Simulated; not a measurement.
# Single-point calculation of CsGdS2

System: CsGdS2 (R-3m, 4 atoms in the cell).
Method: DFT, PBEsol, paw_fr, spin-orbit coupling, Ueff = 2 eV on Gd f.

The structure was built on a prototype by a generator; it need not be a known phase.

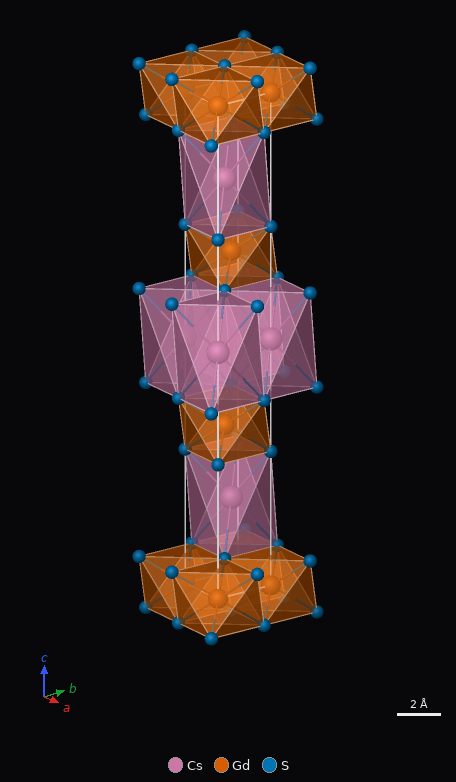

**Figure 1.** The structure (polyhedral view of the cell 3 times as large as that of the calculation, set on its symmetry axes, seen slightly off an axis; polyhedra are completed across the faces of the cell). An atom can appear more than once, as a periodic image.

Summary

| quantity | value |
| --- | --- |
| outcome | converged |
| space group (tolerance 0.01 Å) | R-3m (166) |
| electrons treated | 39 |
| free energy | −16605.2826 eV |
| Fermi energy | 8.058 eV |
| gap on the k-point mesh | 1.65 eV |
| net moment of the cell | 6.87 μB |
| integrated absolute moment | 6.92 μB |
| pressure | −0.05 GPa |
| largest force (length of the vector) | 0.006 eV/Å |
| hardware | 8 threads of Arm Neoverse V1, 24 GiB of memory available, shared host |
| wall time | 36 s (CPU time 4.7 min) |
| peak memory | 2.4 GiB |

Remarks

Warnings of the run: the SCF threshold is looser than advised for the printed stress.

The input
```yaml
crystal:
  lattice:
    - [2.0407364332, 1.178219729, 7.9237106215]
    - [-2.0407364332, 1.178219729, 7.9237106215]
    - [0.0, -2.3564394581, 7.9237106215]
  atoms:
    - { symbol: Cs, position: [0.5, 0.5, 0.5] }
    - { symbol: Gd, position: [0.0, 0.0, 0.0], spin: 7.58, spin_axis: [0, 0, 1] }
    - { symbol: S, position: [0.2719073853, 0.2719073853, 0.2719073853] }
    - { symbol: S, position: [0.7280926147, 0.7280926147, 0.7280926147] }
basis:
  ecutwfc: 420
kpoints:
  mp_grid: { grid: [9, 9, 9] }
hamiltonian:
  xc: pbesol
  pseudopotentials: { kind: paw_fr }
  hubbard: { sites: [{ species: Gd, l: f, u_eff: 2.0 }], double_counting: amf }
scf:
  occupations: { method: gaussian, width: 0.02 }
  lower_state_search: "off"
  n_extra_bands: 1
output:
  forces: true
  eigenvalues: true
  stress: true
magnetization:
  noncollinear: true
  spin_orbit: true
```

Command:
```bash
dft run input.yaml --threads 8 --pin off --max-ram 14336MiB --backend cpu --events-out ev --progress --plain --runs-dir out
```

The program's output
```
Warning: output.stress: scf.convergence.dr2_threshold = 1e-7 eV (the SCF's general default) is looser than the 4e-10 eV advised for a printed stress (1e-10 eV for each atom of the cell: 4). What an SCF threshold leaves in a stress goes as its square root, and in the free energy as the threshold itself, and one threshold admits the most on a small cell: of the crystals measured, under no hybrid functional and no lock of the moments, on runs that ended without the residual-converged pass, on stresses that held no estimate of that error, the worst erred by over 100 MPa in a component at 1e-7 eV an atom and by under 5 at 1e-10. Set scf.convergence.dr2_threshold to 4e-10 eV or tighter. The threshold is an SCF's pass mark: one that does not reach it within its budget of iterations ends unconverged, or closes short of it on a stop that the run arms, and scf.convergence.dr2_threshold's page says what that costs each kind of run
basis.fft_grid_basis auto: the FFT boxes are laid along the combinations [[1, 0, -1], [0, 1, -1], [0, 0, 1]] of the cell's own vectors, 4.081, 4.081 and 8.267 Å long. The dense box has 30×30×60 points. Along the cell's own vectors, as sized, it would have 60×60×60, 4.00 times as many. Of the 6 symmetry operations that the crystal satisfies within crystal.symmetry.tolerance (time reversal apart; of a slab, those that keep its plane) the dense box along the cell's own vectors carries 6, and the one as laid loses 4 of those. basis.fft_grid_basis: typed keeps the cell's own vectors: state it where this run's energies or levels are differenced outside the engine with another run's, or held beside a run that keeps those vectors.
Cs: projections on atomic orbitals take those of the free atom [Kr 4d10] 5s2 5p6 6s1, of charge +0.00 (hamiltonian.pseudopotentials.projection_atoms); the dataset's partial waves leave at most 2.2e-7 of an orbital's norm unspanned inside its sphere
Gd: projections on atomic orbitals take those of the free atom [Kr 4d10] 4f7 5s2 5p6 5d1 6s2, of charge +0.00 (hamiltonian.pseudopotentials.projection_atoms); the dataset's partial waves leave at most 3.2e-4 of an orbital's norm unspanned inside its sphere
S: projections on atomic orbitals take those of the free atom [Ne] 3s2 3p4, of charge +0.00 (hamiltonian.pseudopotentials.projection_atoms); the dataset's partial waves leave at most 1.5e-11 of an orbital's norm unspanned inside its sphere
scf.n_extra_bands = 1 over 39 filled bands (N_el = 39.0): the run solves 40 bands
Engine: dft, aarch64-unknown-linux-gnu
Pseudopotentials: kind: paw_fr
Pseudopotential: Cs, paw_fr, valence charge 9, recommended cutoff 420 eV (normal), Cs.paw#standard-fr
Pseudopotential: Gd, paw_fr, valence charge 18, recommended cutoff 420 eV (normal), Gd.paw#standard-fr
Pseudopotential: S, paw_fr, valence charge 6, recommended cutoff 420 eV (normal), S.paw#standard-fr
Functional definition: PBEsol
  exchange = pbesol_x
  correlation = pbesol_c
Crystal: 4 atoms, lattice volume = 114.312 Å³
Basis set: ecut = 420 eV, 2241 PW (Γ), FFT grids on a1−a3, a2−a3, a3, exchange–correlation on 60×60×120 points (8 copies of the dense FFT grid, shifted against one another)
Bands: 40, of which v1, the nominal top of the filled ones, is band 39 counted from 1 (38 counted from 0)
Symmetry: 6 space group operations + 6 with time reversal
Magnetic group: BNS 166.101 (UNI 1331), of the structure as read, at distance tolerance 4.9e-5 Å
k-points: 85 of 729 (time reversal used)
Projection manifold: j_resolved (fully-relativistic pseudo-atomic orbitals)
Non-local potential: Cs, projectors of the file, l = 0: 3, l = 1: 4, l = 2: 4, l = 3: 4
Non-local potential: Gd, projectors of the file, l = 0: 3, l = 1: 4, l = 2: 4, l = 3: 6
Non-local potential: S, projectors of the file, l = 0: 2, l = 1: 4, l = 2: 4
PAW form: soft (Blöchl's): semilocal exchange-correlation on the pseudo side does not see the compensation charge
PAW frozen core: Cs, regenerated for the run's functional, and the local potential with it (the file was generated under x = pbe(κ = 0.804, μ = 0.2195149727645171), c = pbe(β = 0.06672455060314922))
PAW frozen core: Gd, regenerated for the run's functional, and the local potential with it (the file was generated under x = pbe(κ = 0.804, μ = 0.2195149727645171), c = pbe(β = 0.06672455060314922))
PAW frozen core: S, regenerated for the run's functional, and the local potential with it (the file was generated under x = pbe(κ = 0.804, μ = 0.2195149727645171), c = pbe(β = 0.06672455060314922))
PAW one-centre angular grid: Cs, 194 points (default); XC on 64 Gauss nodes
PAW one-centre angular grid: Gd, 590 points (default); XC on 64 Gauss nodes
PAW one-centre angular grid: S, 110 points (default); XC on 64 Gauss nodes
Initial density: superposition of atomic densities (chi_scale 0.1, normalization cell, long waves kept (reshape's long-wave potential 0.10 eV rms))
Starting moments: Σ|m| = 7.58 μB on 1 of 4 sites
Initial wavefunctions: pseudopotential atomic-orbital guess
Functional: x = pbesol(κ = 0.804, μ = 0.12345679012345678), c = pbesol(β = 0.046)
iter 1 solved again at ethr=1.46e-3 eV; its pass at ethr=3.10e-3 eV (dr2=5.70e-1 eV) is discarded
SCF iter   1: F=—  HF=-16602.317828 eV  |F-HF|=—  |Δ(HF+E_count)|=         —  Δρ=2.49e-1  dr2=5.77e-1  dr2_m=1.63e1  ethr=1.46e-3  |M|=6.89e0 ∫|m|=7.12e0 μB  |m|>n=0.0e0 m-floor=0.0e0 τ_xc=9.7e-13 mc-row=0.0e0  β_m=1.00  ⟨swp⟩=1.0  Hψ=21931  notcnv=0
preconditioner: auto → Resta (q_TF=auto, 2.281 Å⁻¹)  ε∞=10.1  [insulator: Δε(μ)=0.641 eV  Ē_g=6.513 eV  σ=0.020 eV  W_gap=1.00  n_scr=28 (ndim 8)  ℏωp=19.6 eV  f_vac=0.000  D(μ)=0.00/eV (n_scr^D=0)  ε∞_Penn≈10.1]
spin=Noncollinear: Resta preconditioning applied to the charge; magnetization (m_x, m_y, m_z) channels mix plain (no charge-response kernel on spin).
SCF iter   2: F=—  HF=-16600.105424 eV  |F-HF|=—  |Δ(HF+E_count)|=    2.21e0  Δρ=1.84e-2  dr2=3.46e-1  dr2_m=8.95e-2  ethr=1.46e-3  |M|=6.88e0 ∫|m|=6.93e0 μB  |m|>n=0.0e0 m-floor=0.0e0 τ_xc=3.5e-4 mc-row=0.0e0  β_m=1.00  ⟨swp⟩=3.0  Hψ=9773  notcnv=0
SCF iter   3: F=—  HF=-16602.562455 eV  |F-HF|=—  |Δ(HF+E_count)|=    2.46e0  Δρ=5.64e-3  dr2=8.49e-2  dr2_m=3.17e-3  ethr=8.88e-4  |M|=6.87e0 ∫|m|=6.92e0 μB  |m|>n=0.0e0 m-floor=0.0e0 τ_xc=5.3e-4 mc-row=0.0e0  β_m=1.00  ⟨swp⟩=3.2  Hψ=7919  notcnv=0
SCF iter   4: F=—  HF=-16603.935881 eV  |F-HF|=—  |Δ(HF+E_count)|=    1.37e0  Δρ=3.58e-3  dr2=1.63e-2  dr2_m=1.80e-3  ethr=2.18e-4  |M|=6.87e0 ∫|m|=6.90e0 μB  |m|>n=0.0e0 m-floor=0.0e0 τ_xc=5.0e-4 mc-row=0.0e0  β_m=0.30  ⟨swp⟩=3.0  Hψ=6884  notcnv=0
SCF iter   5: F=—  HF=-16604.633545 eV  |F-HF|=—  |Δ(HF+E_count)|=   6.98e-1  Δρ=1.96e-3  dr2=7.14e-3  dr2_m=1.26e-3  ethr=4.17e-5  |M|=6.87e0 ∫|m|=6.91e0 μB  |m|>n=0.0e0 m-floor=0.0e0 τ_xc=5.5e-4 mc-row=0.0e0  β_m=1.00  ⟨swp⟩=4.8  Hψ=8061  notcnv=0
SCF iter   6: F=—  HF=-16604.961402 eV  |F-HF|=—  |Δ(HF+E_count)|=   3.28e-1  Δρ=8.40e-4  dr2=9.87e-4  dr2_m=3.72e-4  ethr=1.83e-5  |M|=6.87e0 ∫|m|=6.92e0 μB  |m|>n=0.0e0 m-floor=0.0e0 τ_xc=4.8e-4 mc-row=0.0e0  β_m=1.00  ⟨swp⟩=3.9  Hψ=6964  notcnv=0
SCF iter   7: F=—  HF=-16605.124662 eV  |F-HF|=—  |Δ(HF+E_count)|=   1.63e-1  Δρ=6.92e-4  dr2=4.49e-4  dr2_m=1.67e-4  ethr=2.53e-6  |M|=6.87e0 ∫|m|=6.91e0 μB  |m|>n=0.0e0 m-floor=0.0e0 τ_xc=4.6e-4 mc-row=0.0e0  β_m=0.30  ⟨swp⟩=2.0  Hψ=6803  notcnv=0
Mixer restart at iter 7: flushing history
spin-set hold released at iteration 7 (site moments contracting): the magnetisation degrees of freedom join the quasi-Newton model from the next iteration; the mixer history was flushed
SCF iter   8: F=—  HF=-16605.203379 eV  |F-HF|=—  |Δ(HF+E_count)|=   7.87e-2  Δρ=4.71e-4  dr2=3.37e-4  dr2_m=1.56e-4  ethr=1.15e-6  |M|=6.87e0 ∫|m|=6.92e0 μB  |m|>n=0.0e0 m-floor=0.0e0 τ_xc=4.5e-4 mc-row=0.0e0  β_m=0.65  ⟨swp⟩=3.3  Hψ=7332  notcnv=0
SCF iter   9: F=—  HF=-16605.282759 eV  |F-HF|=—  |Δ(HF+E_count)|=   7.94e-2  Δρ=4.68e-4  dr2=2.43e-4  dr2_m=7.65e-5  ethr=8.63e-7  |M|=6.87e0 ∫|m|=6.91e0 μB  |m|>n=0.0e0 m-floor=0.0e0 τ_xc=4.3e-4 mc-row=0.0e0  β_m=0.63  ⟨swp⟩=4.0  Hψ=9688  notcnv=0
SCF iter  10: F=—  HF=-16605.282593 eV  |F-HF|=—  |Δ(HF+E_count)|=   1.66e-4  Δρ=4.22e-4  dr2=2.55e-4  dr2_m=3.18e-5  ethr=6.24e-7  |M|=6.87e0 ∫|m|=6.92e0 μB  |m|>n=0.0e0 m-floor=0.0e0 τ_xc=4.5e-4 mc-row=0.0e0  β_m=0.62  ⟨swp⟩=3.3  Hψ=7534  notcnv=0
SCF iter  11: F=—  HF=-16605.282545 eV  |F-HF|=—  |Δ(HF+E_count)|=   4.82e-5  Δρ=1.56e-4  dr2=2.58e-5  dr2_m=1.50e-5  ethr=6.24e-7  |M|=6.87e0 ∫|m|=6.92e0 μB  |m|>n=0.0e0 m-floor=0.0e0 τ_xc=4.6e-4 mc-row=0.0e0  β_m=0.81  ⟨swp⟩=2.2  Hψ=6561  notcnv=0
SCF iter  12: F=—  HF=-16605.282625 eV  |F-HF|=—  |Δ(HF+E_count)|=   7.97e-5  Δρ=7.14e-5  dr2=2.13e-6  dr2_m=3.44e-6  ethr=6.61e-8  |M|=6.87e0 ∫|m|=6.92e0 μB  |m|>n=0.0e0 m-floor=0.0e0 τ_xc=4.9e-4 mc-row=0.0e0  β_m=0.90  ⟨swp⟩=2.0  Hψ=6715  notcnv=0
SCF iter  13: F=—  HF=-16605.282634 eV  |F-HF|=—  |Δ(HF+E_count)|=   9.18e-6  Δρ=1.77e-5  dr2=5.21e-7  dr2_m=1.81e-7  ethr=5.46e-9  |M|=6.87e0 ∫|m|=6.91e0 μB  |m|>n=0.0e0 m-floor=0.0e0 τ_xc=5.2e-4 mc-row=0.0e0  β_m=0.91  ⟨swp⟩=3.0  Hψ=7251  notcnv=0
SCF iter  14: F=—  HF=-16605.282634 eV  |F-HF|=—  |Δ(HF+E_count)|=   3.64e-7  Δρ=1.03e-5  dr2=9.65e-8  dr2_m=3.14e-8  ethr=2.56e-10  |M|=6.87e0 ∫|m|=6.91e0 μB  |m|>n=0.0e0 m-floor=0.0e0 τ_xc=5.3e-4 mc-row=0.0e0  β_m=0.95  ⟨swp⟩=7.9  Hψ=23294  notcnv=0
SCF iter  15: F=-16605.282634 eV  HF=-16605.282634 eV  |F-HF|=2.11e-9  |Δ(HF+E_count)|=   8.13e-8  Δρ=1.79e-6  dr2=1.17e-8  dr2_m=1.25e-9  ethr=2.47e-10  |M|=6.87e0 ∫|m|=6.91e0 μB  |m|>n=0.0e0 m-floor=0.0e0 τ_xc=5.3e-4 mc-row=0.0e0  ⟨swp⟩=4.5  Hψ=13935  notcnv=0
SCF 1 converged in 15 iterations: F = -16605.282634 eV  dr2 = 1.17e-8
  greatest PAW one-centre occupation: 0.988 electrons in one spin orbital (limit 2), on the Gd atom at site 1 (counted from 0), in its partial waves of l = 0
```

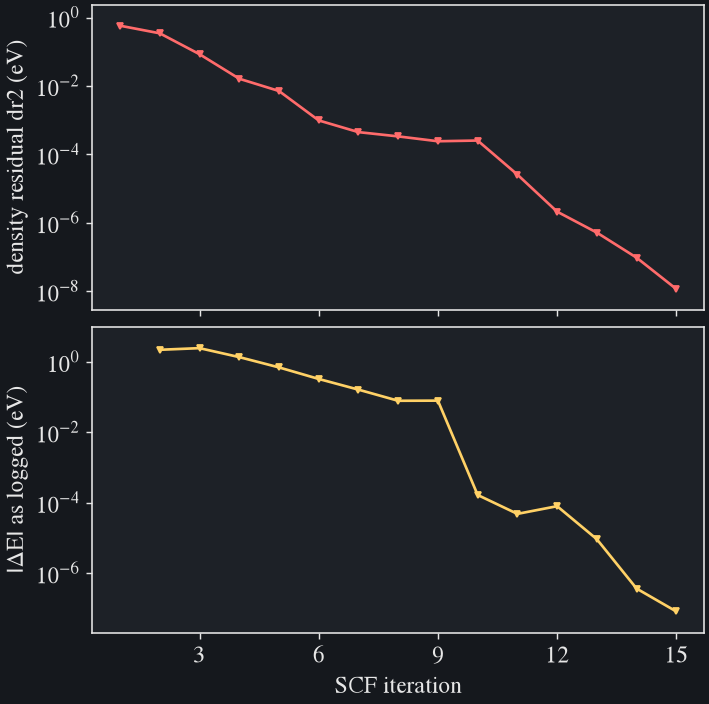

**Figure 2.** Convergence of the self-consistent field: density residual dr2 and size of the energy change against the SCF iteration. The residual falls almost steadily, with no more than small rises.

```
SCF converged after 15 iterations
Magnetization: |M| = 6.8659 μB,  M = (-0.0000, -0.0000, +6.8659) μB
Absolute magnetization: 6.9151 μB (∫|m|, with the PAW one-centre terms)
  site 0: m = (-0.0000, -0.0000, +0.0011) μB, |m| = 0.0011 μB  (R = 1.42 Å)
  site 1: m = (+0.0000, -0.0000, +6.7593) μB, |m| = 6.7593 μB  (R = 1.14 Å)
  site 2: m = (-0.0000, +0.0000, -0.0072) μB, |m| = 0.0072 μB  (R = 1.14 Å)
  site 3: m = (+0.0000, +0.0000, -0.0072) μB, |m| = 0.0072 μB  (R = 1.14 Å)
Free energy (F): -16605.282634 eV
Harris-Foulkes:  -16605.282634 eV  (|F-HF|=2.11e-9)
Internal energy: -16605.282634 eV  (E = F + TS)
E sigma→0 (E₀):  -16605.282634 eV
Fermi energy:    8.057640 eV
--- Per-component energies (eV) ---
  E_band       = -99.175842
  E_kinetic    = 761.833053
  E_local      = -3496.716980  (includes V_loc(G=0)·N_el)
  E_nonlocal   = 380.010768
  E_hartree    = 1475.329449
  E_xc         = -598.947826
  E_vxc        = -556.504311  (∫ρ·V_xc dr)
  E_hubbard    = -0.125501  (on-site DFT+U / exact-exchange correction)
  E_vhub       = -0.251014  (the Hubbard potential's part of the band-sum identity)
  E_paw        = -12512.622024  (= ΣΔE_a)
  E_vpaw       = -138.204911  (= ΣTr[D̂ρ^β])
  E_aug_tail   = 0.000002  (compensation charges beyond the density's cutoff)
  E_ewald      = -2614.975117
  E_core_change = 0.931541  (= ΣΔE_core)
  E_smearing   = -0.000000  (= −TS)
  E_closure    = -0.000000  (closes the sum)
  Σ components = -16605.282634   (vs F -16605.282634, Δ=0.00e0)
DFT+U double counting: amf (around mean field; hamiltonian.hubbard.double_counting)
--- Hubbard shell moments (per corrected site; Tr N, ν in electrons; μ in μ_B) ---
  shell 0: Tr N=7.1146  μ_S=(-0.0000, -0.0000, +6.7459)  μ_L=(-0.0000, -0.0000, +0.0932)  μ=(-0.0000, -0.0000, +6.8391)  ν=0.3521 along (-0.000, -0.000, +1.000)
--- Forces (eV/Å), atoms counted from 1 ---
  atom   1  Cs    -0.00000000     0.00000000    -0.00000000
  atom   2  Gd     0.00000000     0.00000000     0.00000000
  atom   3  S     -0.00000000    -0.00000000     0.00570735
  atom   4  S      0.00000000     0.00000000    -0.00570735
  max |Σ_I F_I| component: 6.57e-18 eV/Å
--- Stress (GPa, compression-positive) ---
       -0.057918       0.000000      -0.000000
        0.000000      -0.057918      -0.000000
       -0.000000      -0.000000      -0.033371
  P = ⅓ Tr σ = -0.0497 GPa (-0.497 kbar)
--- Band table (eV; the first three rows and the last of 85) ---
  k-point 0: bands = ["-36.4761", "-33.5072", "-16.4390", "-15.8091", "-13.8469", "-13.8461", "-12.5878", "-11.6970", "-11.2558", "-10.5084", "-4.2437", "-4.2009", "-3.6839", "-3.6016", "-1.3307", "-1.3262", "0.2090", "0.2147", "0.4146", "0.4161", "3.7306", "3.7315", "3.8913", "3.9748", "4.1065", "4.1418", "4.2230", "4.3357", "4.3887", "5.2605", "5.2725", "5.4024", "5.4230", "6.6804", "6.7377", "6.8418", "7.1174", "7.1653", "7.2349", "8.9637"]
  k-point 1: bands = ["-36.4750", "-33.5057", "-16.4477", "-15.8108", "-13.8276", "-13.8269", "-12.6104", "-11.7082", "-11.2493", "-10.5415", "-4.1680", "-4.1156", "-3.6805", "-3.6050", "-1.3975", "-1.3947", "0.1366", "0.1404", "0.3079", "0.3094", "3.7279", "3.7340", "3.8796", "3.9732", "4.0878", "4.1429", "4.3794", "4.4172", "4.4987", "5.2472", "5.3352", "5.3898", "5.4647", "6.3855", "6.5997", "6.7065", "6.7223", "7.0359", "7.0466", "8.9539"]
  k-point 2: bands = ["-36.4723", "-33.5018", "-16.4698", "-15.8154", "-13.7780", "-13.7774", "-12.6666", "-11.7371", "-11.2319", "-10.6201", "-3.9776", "-3.9084", "-3.6793", "-3.6187", "-1.5658", "-1.5653", "-0.0991", "-0.0979", "0.1716", "0.1722", "3.7224", "3.7441", "3.8633", "3.9722", "4.0740", "4.1490", "4.3713", "4.7269", "4.7646", "5.1458", "5.2572", "5.4864", "5.5833", "5.7720", "5.8573", "6.5031", "6.5877", "6.7440", "6.8783", "8.9270"]
  k-point 84: bands = ["-36.4750", "-33.5057", "-16.4477", "-15.8110", "-13.8274", "-13.8273", "-12.6105", "-11.7071", "-11.2469", "-10.5416", "-4.3252", "-4.2763", "-3.4582", "-3.3782", "-1.4439", "-1.4419", "0.0725", "0.0771", "0.3085", "0.3103", "3.7140", "3.7333", "3.8827", "3.9591", "4.0961", "4.1424", "4.3648", "4.7743", "4.8593", "5.0905", "5.1817", "5.3616", "5.4917", "6.3220", "6.4833", "6.6111", "6.6989", "6.7585", "6.9761", "8.9261"]
Occupation matrices written to [file]
```

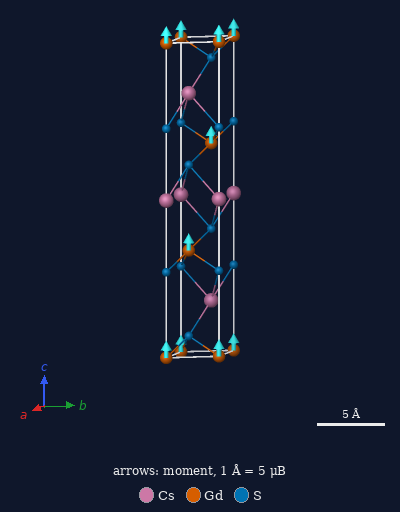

**Figure 3.** Magnetic moments of the sites as teal arrows (ball-and-stick view of the cell 3 times as large as that of the calculation, set on its symmetry axes, seen slightly off an axis); small moments hardly show. Site moments: Gd2 (6.51 μB). They are counted near the atoms and needn't add up to the moment of the cell. Atoms are counted from 1 in the order of the input.

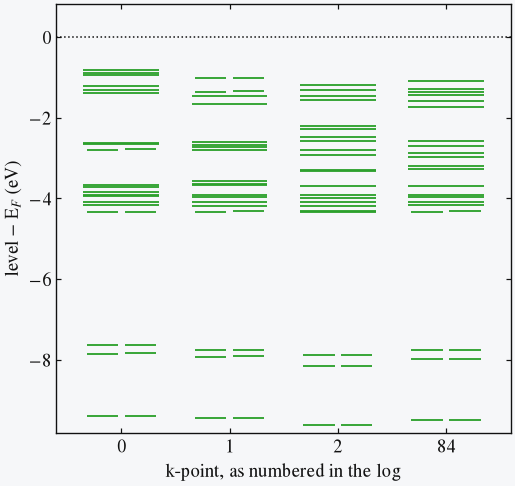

**Figure 4.** Kohn–Sham levels near the Fermi level (dotted) at the few k-points that the log prints; levels within 0.02 eV of each other stand side by side. Among these points the highest filled and lowest empty levels are 1.69 eV apart; the gap on the full mesh, 1.65 eV, has an edge at a point that isn't printed.
